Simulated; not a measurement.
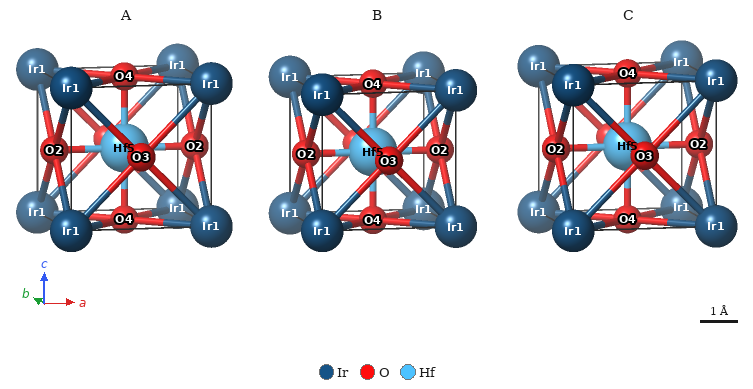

3 geometries from one relaxation of solid HfIrO3 (a generated structure, set up in Pm-3m), in shuffled order. Style: ball-and-stick. Shown: the cell of the calculation, slightly off an axis.

The start is a swapped structure.

Theory: DFT, PAW plane waves, r2SCAN. (plane-wave cutoff 500 eV; k-point mesh 9 × 9 × 9; occupations fermi dirac; smearing width 0.1 eV; no spin polarisation; cell and atoms relaxed; at most 60 steps)

> Order the frames from highest to lowest energy.

B, A, C. They are steps 0, 1, 7, at +1.869 eV per cell of the calculation, +0.149 eV per cell of the calculation relative to the last. Over 5 accepted moves (7 points after the start) the energy falls by 1.869 eV per cell of the calculation. All forces vanish by symmetry, so only the cell relaxes. Pressure: 59.21 GPa at the start and 0.00 GPa at the end. At 2 points the geometry stayed and the basis and grid were re-selected for the new cell (energy shift of 9.5 meV per cell of the calculation at most each time). The atoms keep their places relative to the cell (all moves are under 0.005 Å). The volume changes by +22.4 %, with a = b = c 3.782 → 4.046 Å (+7.0 %). Near-neighbour distances that change, for instance: Ir1–O2 2.675 → 2.861 Å, O2–Hf5 1.891 → 2.023 Å. The space group stays Pm-3m (No. 221).

Limits of the set-up: an odd number of electrons was run without spin polarisation, which fails if the electron would localise.

Time and hardware: the run behind this (5 atoms in its input) needed 55 s on 2 threads of AMD EPYC 7R43 (Zen 3), with a peak memory of 0.62 GiB. Command: `dft run input.yaml --threads 2 --pin off --max-ram 2560MiB --backend cpu --events-out ev --progress --plain --runs-dir out`. The host was shared, so the time is rough. The program was a development build.
